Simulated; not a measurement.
BCl3 and related structures: several calculations on one system

**1. Relaxation**

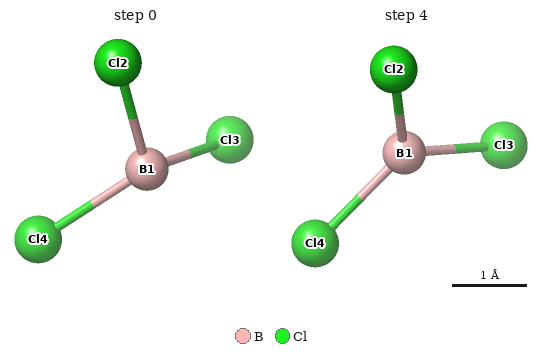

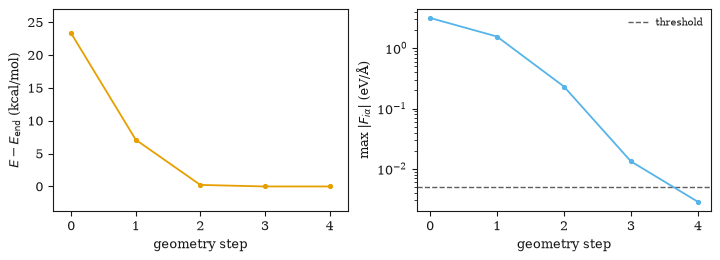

First and last geometry of a relaxation of BCl3, with the history of the run. The picture is a ball-and-stick view, seen from a free direction.

All numbers below come from RKS PBE0-D4/def2-TZVP. (force threshold 0.005 eV/Å; at most 200 steps)

What do the curves and the structures tell?

Answer. It converged. B1 moves most after the best rigid fit: 0.36 Å. Largest moves by element: B 0.36 Å, Cl 0.12 Å. Near-neighbour distances that change, for instance: B1–Cl2 1.827 → 1.737 Å. Bond angles that change, for instance: Cl2–B1–Cl3 113.5° → 120.0°. The energy falls by 23.3 kcal/mol in 4 geometry steps. Largest force component: 3.2 eV/Å at the start, 0.0029 eV/Å at the end.

**2. Relaxation**

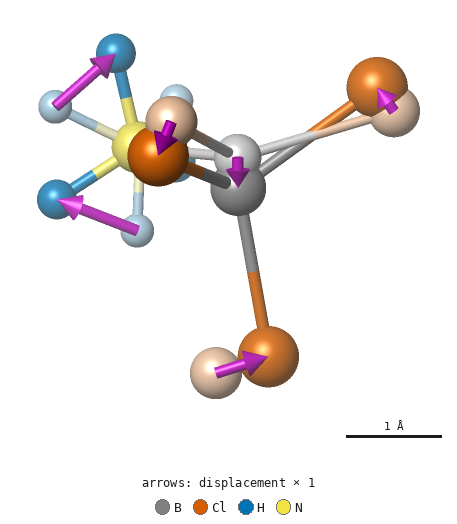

A relaxation of BNH₃Cl₃ (started from a transition state, displaced along its imaginary mode). The starting structure is drawn faded, the final one solid; purple arrows show the displacements, at their true length. The two geometries are superimposed by the best rigid fit.

A ball-and-stick model, seen from a free direction.

These are results of an electronic-structure code, RKS PBE0-D4/def2-TZVP, not measurements.

Input
```yaml
crystal:
  periodic: [false, false, false]
  atoms:
    - {symbol: B, position_ang: [0.095243, 0.303986, -0.711215]}
    - {symbol: Cl, position_ang: [2.012464, 0.613029, 0.550502]}
    - {symbol: Cl, position_ang: [0.450538, -0.805077, -2.030298]}
    - {symbol: Cl, position_ang: [-0.637369, 1.871145, -1.031745]}
    - {symbol: H, position_ang: [0.345264, -0.245112, 1.036536]}
    - {symbol: N, position_ang: [-0.409645, -0.400878, 0.628031]}
    - {symbol: H, position_ang: [-0.631475, -1.396309, 0.507595]}
    - {symbol: H, position_ang: [-1.225121, 0.059116, 1.050494]}
basis:
  gaussian: {orbitals: def2-TZVP}
hamiltonian: {xc: pbe0, dispersion: d4}
relax: {f_tol: 0.005, max_steps: 200}
```

Run as
```bash
dft run in.yaml --threads 4 --pin off --events-out ev --progress --plain --max-ram 9574MiB
```

Question: Which element moves most?

Answer: Hydrogen: up to 0.93 Å, against 0.58 Å for chlorine.

Question: Describe the change and its energy.

Answer: The atom that moves furthest after the best rigid fit is H5 (0.93 Å). By element the largest moves are H 0.93 Å, Cl 0.58 Å, B 0.33 Å, N 0.04 Å. Among the contacts that change: Cl2–H5 1.937 → 2.875 Å, B1–Cl2 2.316 → 1.827 Å, Cl2–Cl3 3.333 → 3.055 Å, H5–N6 0.872 → 1.018 Å. New bonds form: B1–Cl2 (2.32 → 1.83 Å). Bond angles that change, for instance: B1–N6–H5 92.3° → 109.8°, Cl3–B1–N6 114.5° → 105.1°, Cl4–B1–N6 114.5° → 105.1°. Among other motions, groups turn about B1–N6 by about 60°. The energy falls by 42.4 kcal/mol in 15 accepted moves (18 points after the start). The largest force component goes from 10 to 0.00021 eV/Å. The line search rejected the trial steps at points 9, 13, 17 of the run, counted from 0. The forces were under the threshold at step 15 (counted from 0), but the run went on from there.

**3. Reaction**

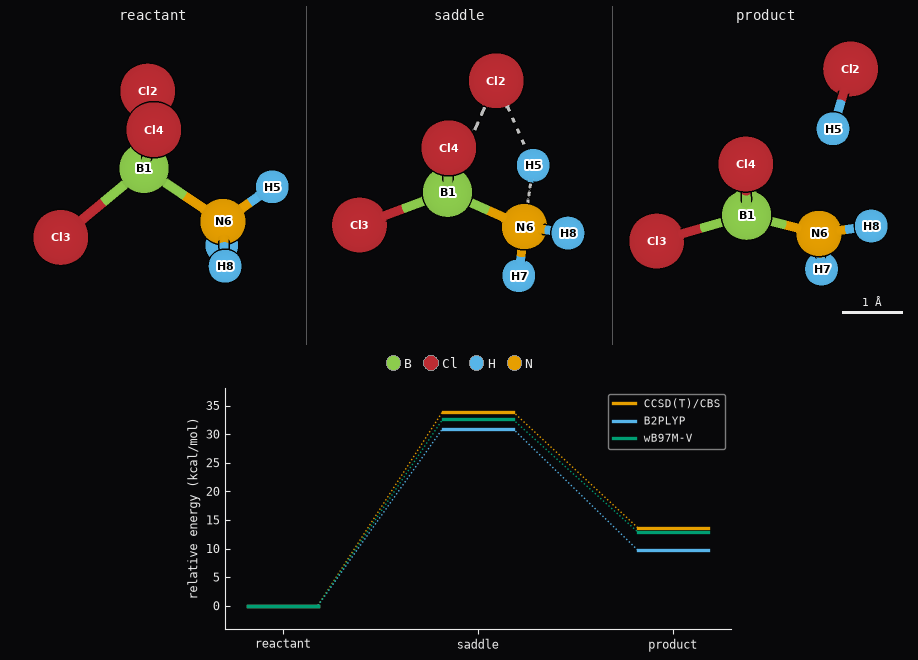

A reaction step of BNH3Cl3, with its energy diagram. The picture is a ball-and-stick view, seen at a tilt. Dashed sticks mark bonds that form or break.

Stationary points at PBE0-D4/def2-TZVP, single-point energies with CCSD(T)/CBS, B2PLYP, wB97M-V (def2-TZVPP where no basis is named). The energies are electronic, without zero-point or thermal terms, and both ends are the minima reached downhill from the saddle, with any fragments still in contact. CCSD(T)/CBS stands for a frozen-core estimate: MP2 correlation extrapolated from def2-TZVPP and def2-QZVPP, CCSD(T) minus MP2 from the smaller set.

> Describe the step and its energetics.

Counted by bonded pieces, the reactant holds BH₃NCl₃ and the product holds BH₂NCl₂ + HCl. From the reactant over the saddle to the product, a bond forms: Cl2–H5 (2.88 → 1.60 → 1.29 Å). Bonds break: B1–Cl2 (1.83 → 2.58 → 3.92 Å), H5–N6 (1.02 → 1.24 → 2.10 Å). The saddle has one imaginary mode, 914i cm⁻¹. With CCSD(T)/CBS the barrier is 33.9 kcal/mol from the reactant and 20.3 kcal/mol from the product, and the product lies 13.7 kcal/mol above the reactant.

```csv
level,barrier from the reactant (kcal/mol),barrier from the product (kcal/mol),the product less the reactant (kcal/mol)
CCSD(T)/CBS,33.9,20.3,13.7
B2PLYP,31.0,21.2,9.7
wB97M-V,32.6,19.7,12.9
```

Against CCSD(T)/CBS, wB97M-V comes closest on the barrier from the reactant (−1.4 kcal/mol) and B2PLYP misses most (−3.0 kcal/mol).

Run times: 11 of the runs behind this (inputs of 4 to 8 atoms) took 4.6 s to 2.1 min of wall time each (median 8.5 s), on 4 threads of Arm Neoverse V1. For example: PBE0-D4/def2-TZVP relaxation (4 atoms), 8.5 s; wB97M-V/def2-TZVPP (3 runs, 8 atoms), 8 to 8.5 s each; PBE0-D4/def2-TZVP (8 atoms), 67 s; PBE0-D4/def2-TZVP vibrational analysis (3 runs, 8 atoms), 1.7 to 2.1 min each. The times give a sense of scale, and aren't a controlled comparison. The hosts were shared with other jobs. The program was a development build.
